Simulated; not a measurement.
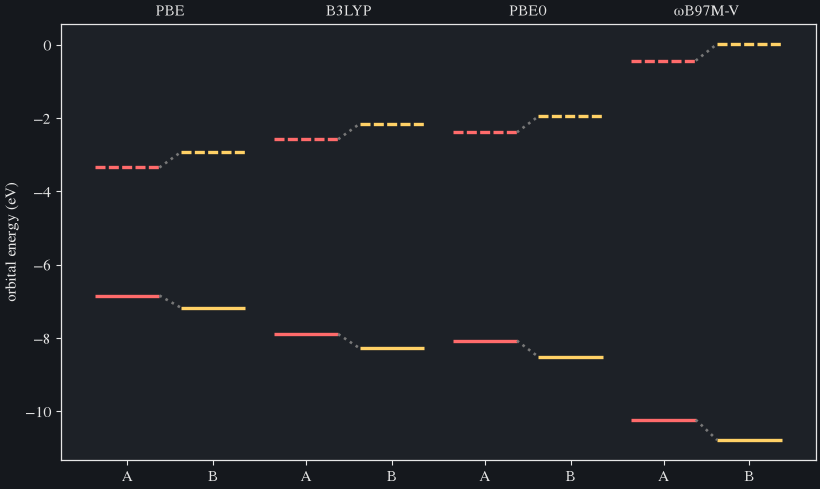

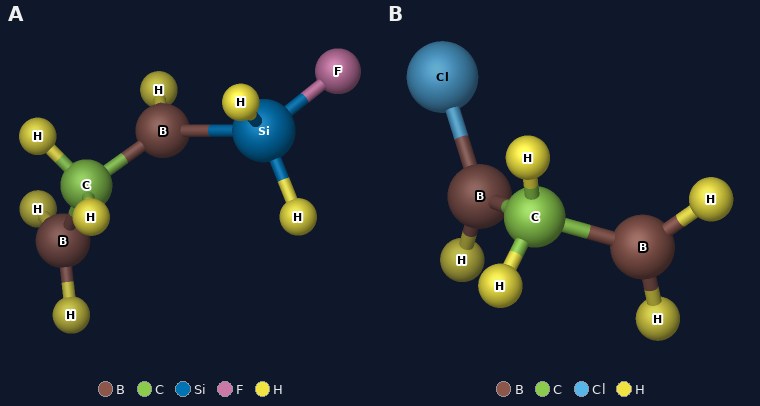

One change: A, CH₇B₂FSi (SMILES BCB[SiH2]F), becomes B, CH₅B₂Cl (SMILES BCBCl). SiH₂F (bound through Si) on B is replaced by Cl. HOMO (solid) and LUMO (dashed) computed in def2-TZVPP at PBE0-D4/def2-TZVP geometries, both minima by their frequencies, gas phase. Empty levels above zero depend strongly on the basis.

### What does the change do to HOMO and LUMO?

PBE: the HOMO falls by 0.33 eV, the LUMO rises by 0.42 eV, and the separation goes from 3.49 to 4.24 eV. B3LYP: the HOMO falls by 0.39 eV, the LUMO rises by 0.42 eV, and the separation goes from 5.31 to 6.12 eV. PBE0: the HOMO falls by 0.44 eV, the LUMO rises by 0.44 eV, and the separation goes from 5.68 to 6.56 eV. ωB97M-V: the HOMO falls by 0.55 eV, the LUMO rises by 0.46 eV, and the separation goes from 9.79 to 10.80 eV.

### Do the functionals agree on the effect?

They agree on the direction for both levels; the HOMO shift lies between −0.55 and −0.33 eV and the LUMO shift between 0.42 and 0.46 eV, while the separations themselves differ by up to 6.6 eV between functionals.

Caveats: one conformer of each flexible molecule.
